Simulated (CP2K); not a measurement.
# The C K edge of 2-pyrrolidone in the gas phase

2-pyrrolidone (C₄H₇NO) as a free molecule: its C 1s excitations, computed by linear-response time-dependent DFT in CP2K (PBE with 45 % exact exchange, aug-cc-pVDZ basis) at a relaxed geometry; the core level is corrected by the GW2X method. Each line is drawn as a Gaussian of 0.6 eV full width. Dashed lines mark the ionisation thresholds.

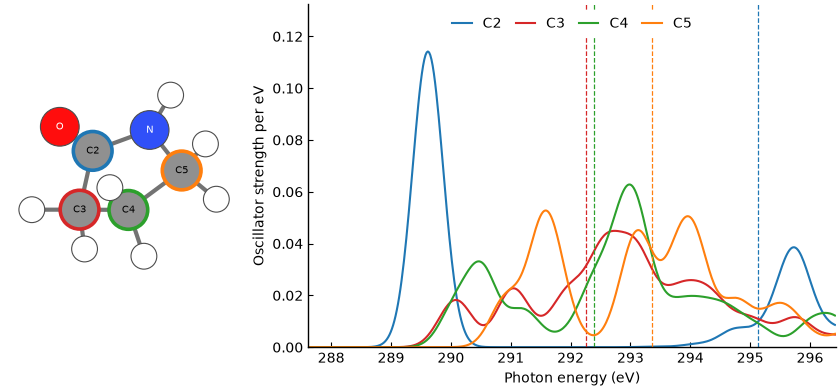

The first maxima lie at 289.6 eV for C2 (bonded to C, N and O), 290.1 eV for C3 (bonded to two C and two H), 290.5 eV for C4 (bonded to two C and two H) and 291.6 eV for C5 (bonded to C, N and two H). The level of C2 is the deepest: its ionisation energy, 295.1 eV, exceeds that of C3 by 2.9 eV. C 1s lines computed in this way lie anywhere from about right to 2.5 eV too high, depending on the molecule; vibrations are left out. Lines above the threshold stand for a continuum and depend on the basis set.

Measured cost: 38 s on 2 threads of Arm Neoverse V2, shared host (CP2K, core-level spectrum, PBEh(45%), all-electron, C4H7NO, 13 atoms, basis aug-cc-pVDZ).
